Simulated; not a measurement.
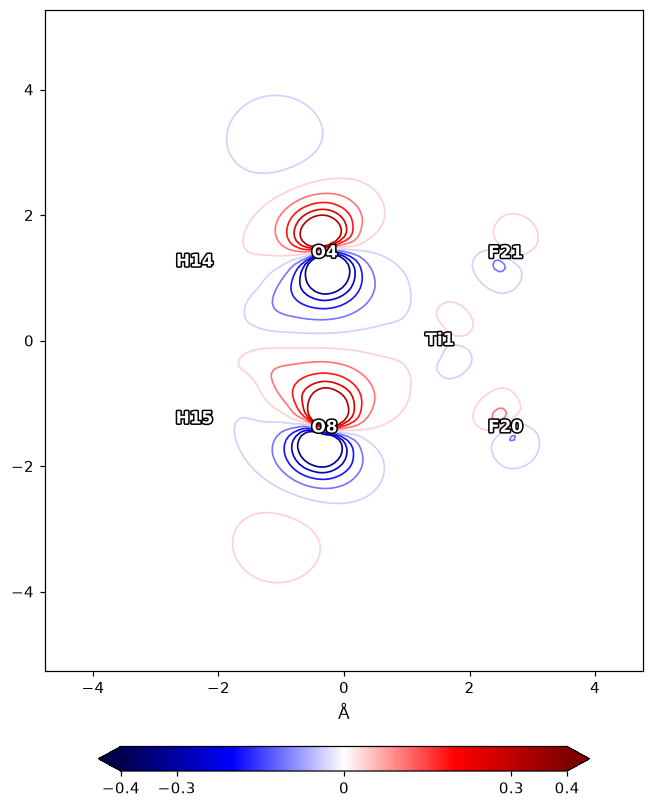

Figure 1: C4H10F4O2Ti (TiF4(dme)). The HOMO−1 on the plane of atoms O8, Ti1 and F20 (values in Å⁻³ᐟ²; the overall sign is arbitrary).

Geometry: PBE0-D4/def2-SVP.

Level of theory: RKS PBE0-D4/def2-TZVP.

```xyz
21

Ti   -1.2925   -1.2832   -0.0034
F    -0.8987   -0.9921    1.7146
F    -0.9948   -0.8890   -1.7198
O     0.9981   -0.9724   -0.0493
C     1.6848   -1.4801   -1.1770
C     1.3282    0.3517    0.3304
C     0.3672    1.3258   -0.3210
O    -0.9622    1.0055    0.0480
C    -1.4733    1.6937    1.1732
H     2.7662   -1.5183   -0.9665
H     1.4906   -0.8800   -2.0796
H     1.3082   -2.4968   -1.3422
H     1.2407    0.3915    1.4261
H     2.3713    0.5797    0.0533
H     0.6033    2.3648   -0.0353
H     0.4138    1.2459   -1.4171
H    -1.5020    2.7758    0.9648
H    -0.8813    1.4932    2.0799
H    -2.4938    1.3241    1.3300
F    -3.0123   -1.0348    0.0829
F    -1.0615   -3.0051   -0.0921
```

### What is the character of this orbital?

By Hirshfeld shares it lies mainly on O4 (about 30 %), O8 (about 30 %), C5 (about 10 %) and C9 (about 10 %). Its energy is −9.27 eV.

Cost: the PBE0-D4/def2-TZVP single point behind this (21 atoms in its input) took 16 s of wall time on 6 threads of Intel Xeon at 2.7 GHz. The command was `dft run in.yaml --threads 6 --pin off --events-out ev --progress --plain --max-ram 7833MiB`. The host was shared with other jobs. The program was a development build.
